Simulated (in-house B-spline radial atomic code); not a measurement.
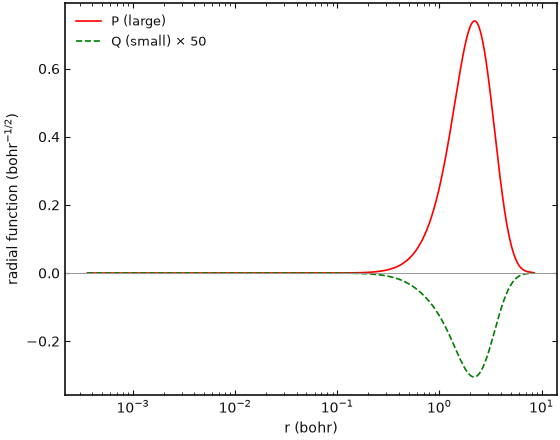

System: Ba¹⁰⁺ (Z = 56, 46 electrons), configuration [Ar] 3d10 4s2 4p5 4d10 5g1 (open shells shared over both j by 2j + 1). Computed with an in-house B-spline radial code: Dirac-Hartree-Fock, average of configuration, Fermi nucleus, basis-set limit.

```
Z = 56
electrons = 46.0
configuration = [Ar] 3d10 4s2 4p5 4d10 5g1
hamiltonian = dirac
method = hf
spin_polarised = False
nucleus = fermi
rms_radius = 4.8378
mass_number = 138
atomic_mass = 137.905247059
speed_of_light = 137.035999084
```

The plot shows the large and small radial components of one occupied spinor.

### Which spinor (n, l, j) is it?

It is 5g9/2. The spinor has κ = −5: the large component has l = 4 and 0 radial nodes, the small one has l = 5. The small component carries 0.0070 % of the norm; ⟨r⟩ = 2.43 bohr and the eigenvalue is −66.6 eV. The nodes of P give n − l − 1 and its extent picks the shell; Q has as many nodes as P for κ < 0 and one more for κ > 0.

Run time: the run behind this needed 1.3 s on one thread (processor not recorded).
